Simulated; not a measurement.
**Run report: InF$_{2}$, single-point calculation**

The run: single-point calculation of InF$_{2}$, multiplicity 2. Method and program: CCSD(T)/def2-SVP, UHF, core potentials def2-SVP.

The geometry was optimised with r2SCAN/def2-SVP.

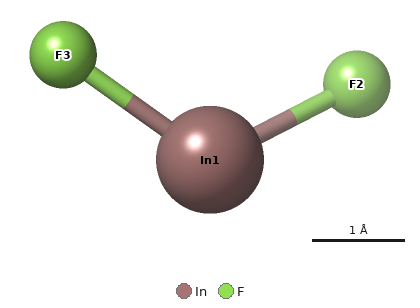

Figure 1. The structure as given in the input (ball-and-stick view, seen at an oblique angle; atoms are numbered from 1 in the order of the input). Sticks mark near contacts.

**The input**
```yaml
crystal:
  periodic: [false, false, false]
  atoms:
    - {symbol: In, position_ang: [0.281672, -0.775692, 0.031415]}
    - {symbol: F, position_ang: [1.918243, -1.245972, 1.030821]}
    - {symbol: F, position_ang: [-0.683015, -2.274636, -0.817636]}
basis:
  gaussian:
    orbitals: def2-SVP
correlation:
  method: ccsd_t
  frozen_orbitals: {F: 1, In: 4}
scf:
  omitted_lower_state_checks: [cluster_reference, increment]
magnetization:
  spin_polarized: true
  initial_magnetization: 1
```

Command:
```bash
dft run input.yaml --threads 1 --pin off --max-ram 3480MiB --events-out events.jsonl --progress --plain --runs-dir runs
```

**Log**
```
Functional definition: HF
  name "HF"
  exchange = exact_x
  correlation = 0
these checks for a lower state are left out or cut short: cluster_reference, increment
593 factors; integrals over basis functions are off by at most 2.4e-4 eV
mean field evaluation 1: about -10552.9033 eV, gradient 3.0e1 eV
mean field evaluation 2: about -10552.9718 eV, gradient 3.0e1 eV
mean field evaluation 4: about -10556.6955 eV, gradient 1.9e0 eV
mean field evaluation 8: about -10556.7937 eV, gradient 2.6e-1 eV
mean field evaluation 16: about -10556.7956 eV, gradient 2.9e-6 eV
mean field -10556.79557305 eV, -387.9550816567 hartree, gradient 3.0e-6 eV, S^2 0.757238; 0 other end points of the search recorded, 0 dependent functions left out
6 core orbitals not correlated: weight in the atoms' cores, before any rotation towards them, 1.000 or more for the frozen orbitals, at most 0.000 for the correlated occupied ones
reference -10556.79557305 eV, -387.9550816567 hartree; 14, 13 occupied and 34, 35 virtual orbitals, 593 factors
second order -12.05829132 eV of doubles, -0.00000000 eV of singles
cycle   1  -11.77644977 eV  change    2.8e-1 eV  update   1.1e-1
cycle   2  -12.08045695 eV  change   -3.0e-1 eV  update   4.0e-2
cycle   3  -12.18886460 eV  change   -1.1e-1 eV  update   2.5e-2
cycle   4  -12.19254207 eV  change   -3.7e-3 eV  update   8.0e-3
cycle   5  -12.18490984 eV  change    7.6e-3 eV  update   3.6e-3
cycle   6  -12.18502012 eV  change   -1.1e-4 eV  update   1.5e-3
cycle   7  -12.18586061 eV  change   -8.4e-4 eV  update   7.1e-4
cycle   8  -12.18598996 eV  change   -1.3e-4 eV  update   3.2e-4
cycle   9  -12.18600873 eV  change   -1.9e-5 eV  update   1.5e-4
cycle  10  -12.18602303 eV  change   -1.4e-5 eV  update   5.4e-5
cycle  11  -12.18599928 eV  change    2.4e-5 eV  update   3.0e-5
perturbative correction -0.23237040 eV, -0.0085394548 hartree
Total energy: -10569.21394273 eV, -388.4114483250 hartree
Checks for a lower state left out: cluster_reference, increment
```

**Key numbers**

| quantity | value |
| --- | --- |
| outcome | converged |
| total energy | −388.411448 hartree |
| SCF energy | −387.955082 hartree |
| MP2 energy | −388.398216 hartree |
| CCSD energy | −388.402909 hartree |
| correlation energy | −0.456367 hartree |
| (T) correction | −0.008539 hartree |
| basis functions | 54 |
| T1 diagnostic | 0.018 |
| ⟨S²⟩ | 0.757 |
| SCF solution under orbital rotations | stable |
| hardware | 1 thread of Arm Neoverse V2, 24 GiB of memory available, shared host |
| wall time | 2.5 s |
| peak memory | 0.18 GiB |
